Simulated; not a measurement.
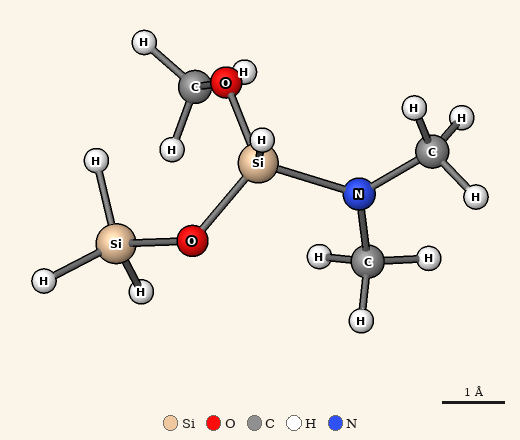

This is the input geometry for a relaxation of C$_{3}$H$_{13}$NO$_{2}$Si$_{2}$. A ball-and-stick model, seen at a tilt.

The run prepares the start of a later molecular dynamics calculation, from a guessed geometry.

Computed with RKS B3LYP-D4/STO-3G.

The input:
```yaml
crystal:
  periodic: [false, false, false]
  atoms:
    - { symbol: Si, position_ang: [0.0, 0.0, 0.0] }
    - { symbol: O, position_ang: [0.0, 0.0, 1.68] }
    - { symbol: C, position_ang: [-1.1112, -0.3437, 2.4945] }
    - { symbol: H, position_ang: [-1.814, -0.9775, 1.9143] }
    - { symbol: H, position_ang: [-0.7584, -0.9037, 3.3856] }
    - { symbol: H, position_ang: [-1.6313, 0.5809, 2.8212] }
    - { symbol: H, position_ang: [1.3768, 0.0, -0.4862] }
    - { symbol: "N", position_ang: [-0.8572, 1.4851, -0.6061] }
    - { symbol: C, position_ang: [-2.2719, 1.4087, -0.9981] }
    - { symbol: H, position_ang: [-2.8245, 0.7784, -0.2704] }
    - { symbol: H, position_ang: [-2.7088, 2.429, -1.0098] }
    - { symbol: H, position_ang: [-2.3521, 0.9607, -2.0106] }
    - { symbol: C, position_ang: [-0.1354, 2.762, -0.7039] }
    - { symbol: H, position_ang: [-0.2436, 3.1711, -1.73] }
    - { symbol: H, position_ang: [-0.5567, 3.4827, 0.0276] }
    - { symbol: H, position_ang: [0.9399, 2.5975, -0.4831] }
    - { symbol: O, position_ang: [-0.7913, -1.3709, -0.5594] }
    - { symbol: Si, position_ang: [-1.673, -2.4329, 0.3983] }
    - { symbol: H, position_ang: [-1.2634, -2.287, 1.792] }
    - { symbol: H, position_ang: [-3.0964, -2.1323, 0.2761] }
    - { symbol: H, position_ang: [-1.4264, -3.8036, -0.0398] }
basis:
  gaussian: { orbitals: STO-3G }
hamiltonian:
  xc: b3lyp
  dispersion: d4
relax:
  f_tol: 0.02
  max_steps: 40
```

Command:
```bash
dft run input.yaml --threads 1 --pin off --max-ram 2048MiB --backend cpu --events-out ev --progress --plain --runs-dir out
```

Where does the relaxation end?

H19 moves most after the best rigid fit: 2.49 Å. By element the largest moves are H 2.49 Å, C 0.80 Å, Si 0.65 Å, O 0.63 Å, N 0.24 Å. Some distances before and after: H4–Si18 2.106 → 3.383 Å, Si1–N8 1.819 → 1.741 Å, O2–C3 1.420 → 1.461 Å, Si1–O2 1.680 → 1.715 Å. Among the angles between lasting bonds that change: Si1–O2–C3 125.0° → 111.9°, O2–Si1–N8 109.5° → 116.5°, N8–Si1–O17 109.5° → 102.6°. Among other motions, groups turn about Si1–O17 by about 70°, O2–C3 by about 30°, O17–Si18 by about 30°. Over 35 accepted moves (37 points after the start) the energy falls by 41.5 kcal/mol. The largest force component goes from 2.7 to 0.015 eV/Å. The line search rejected the trial steps at points 20, 28 of the run, counted from 0. Cost: 3.9 min on 1 thread of AMD EPYC 7R13 Processor (Zen 3) (shared host), peak memory 0.19 GiB.

The structure at the end:

```xyz
21

Si   -0.2660   -0.1502    0.1138
O    -0.2061   -0.0572    1.8251
C    -1.4859    0.3600    2.3941
H    -2.3453   -0.2730    2.0758
H    -1.4069    0.2803    3.4969
H    -1.7473    1.4153    2.1540
H     1.1134   -0.4222   -0.2365
N    -0.8089    1.2768   -0.7230
C    -2.2678    1.4841   -0.9184
H    -2.7547    0.4930   -0.9646
H    -2.7448    2.0731   -0.1042
H    -2.4617    2.0165   -1.8701
C    -0.0403    2.5426   -0.6149
H    -0.2121    3.1740   -1.5083
H    -0.3097    3.1512    0.2771
H     1.0399    2.3177   -0.5571
O    -1.3899   -1.3072   -0.3655
Si   -1.2440   -2.8879    0.2338
H     0.0883   -3.4275    0.0329
H    -1.5510   -2.9659    1.6496
H    -2.1981   -3.6890   -0.4985
```

After the run, drawn alike:

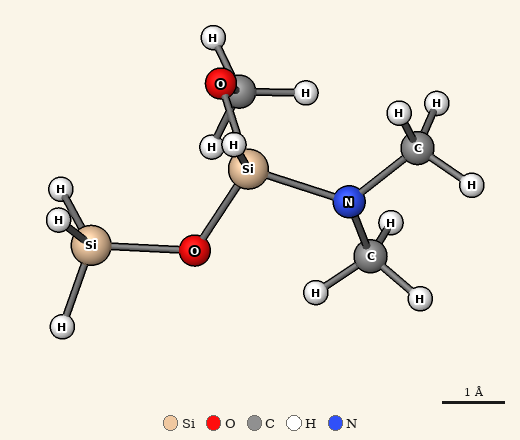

Limits of the set-up: STO-3G is a minimal basis, so the numbers are rough.
